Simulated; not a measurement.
CHCl3

```json
{"atom": "C", "x (Å)": "0.5567", "y (Å)": "-0.8103", "z (Å)": "-0.8487"}
{"atom": "Cl", "x (Å)": "0.3384", "y (Å)": "0.7974", "z (Å)": "-0.9676"}
{"atom": "Cl", "x (Å)": "-0.5943", "y (Å)": "-1.8287", "z (Å)": "-0.1342"}
{"atom": "Cl", "x (Å)": "0.7745", "y (Å)": "2.4143", "z (Å)": "0.8677"}
{"atom": "H", "x (Å)": "1.5725", "y (Å)": "-1.2100", "z (Å)": "-0.9336"}
```

Geometry: r2SCAN-D4/def2-SVP.

These are results of isolated molecule in a Gaussian basis; Kohn-Sham density functional theory, functional PBE0, not measurements.

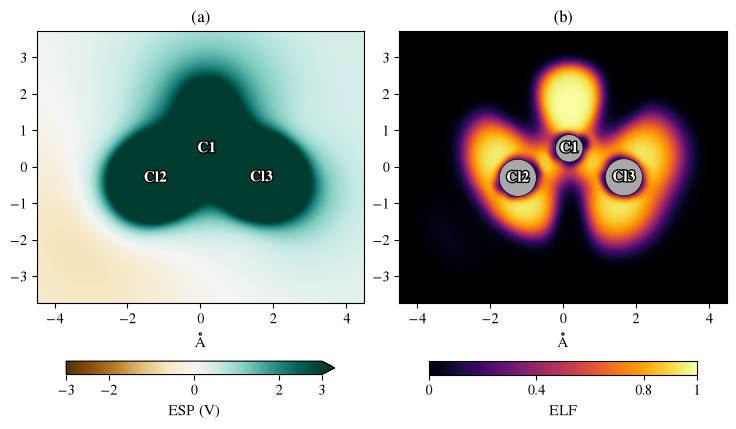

Figure 1. (a) molecular electrostatic potential; (b) ELF on the plane of atoms Cl2, C1 and Cl3. Grey discs cover the atomic cores in the ELF map.

Q: Interpret the plot.

A:
- The plane passes through C and Cl nuclei.
- C–Cl (1.63 Å): the ELF peaks at about 0.85 between the atoms: a covalent bond.
- C–Cl (1.69 Å): the ELF peaks at about 0.90 between the atoms; localised, covalent bonding.
- The ELF also peaks beside Cl2 and Cl3, away from the bonds: lone-pair regions.
- In this plane, outside the dense part of the molecule, the potential is most negative (−0.7 V) near Cl4, which lies off the plane.

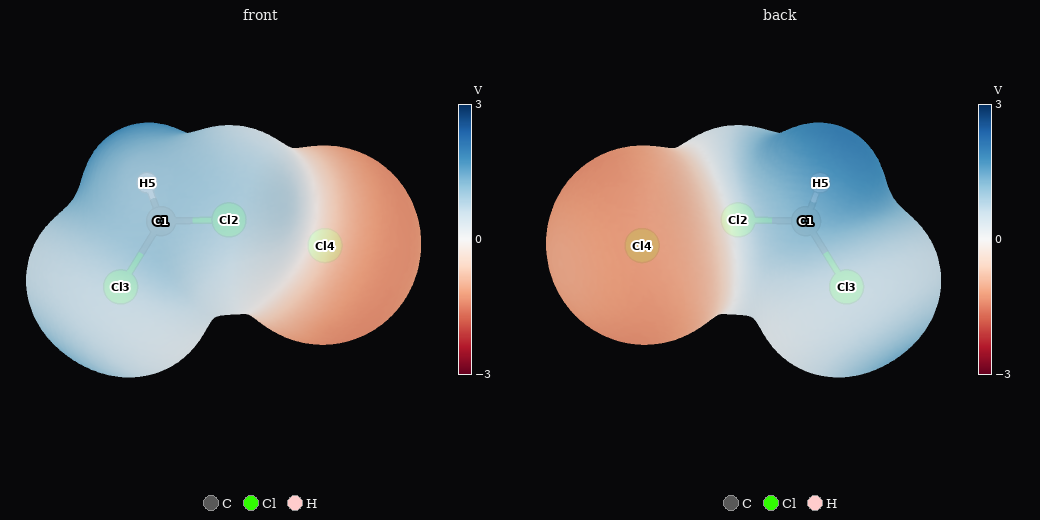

Figure 2. The electrostatic potential painted on the density surface at 0.001 e/bohr³, seen from the front and from behind; the colour scale runs from red (negative) to blue (positive).

Q: Where is the surface potential most negative and most positive?

A: The most negative region (about −1.3 V) lies over Cl4, the most positive (about +2.0 V) over H5. Cl3 shows a σ-hole: about +1.3 V at the tip opposite its bond, against about +0.5 V on its flanks.

Q: How polar is the molecule by this calculation?

A: Its dipole moment is 5.74 D.

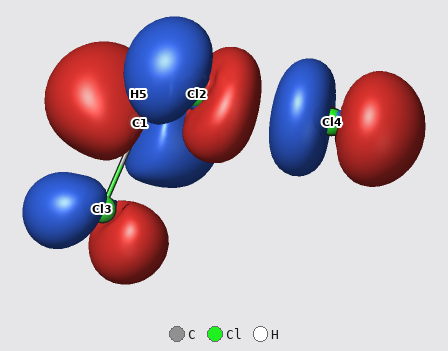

Figure 3. The LUMO at ±0.08 Å⁻³ᐟ² (blue and red are the two phases), seen at a tilt.

Q: What is the character of this orbital?

A: Its weight (Hirshfeld) is mainly on C1 (about 35 %), Cl2 (about 25 %), Cl4 (about 25 %) and Cl3 (about 15 %). Its energy is −4.17 eV.

The run behind this (5 atoms in its input) took 8.7 s on one thread of Arm Neoverse V2. Launch command: `dft run input.yaml --threads 1 --pin off --max-ram 2610MiB --events-out events.jsonl --progress --plain --runs-dir runs`. The host was shared, and the program was a development build.
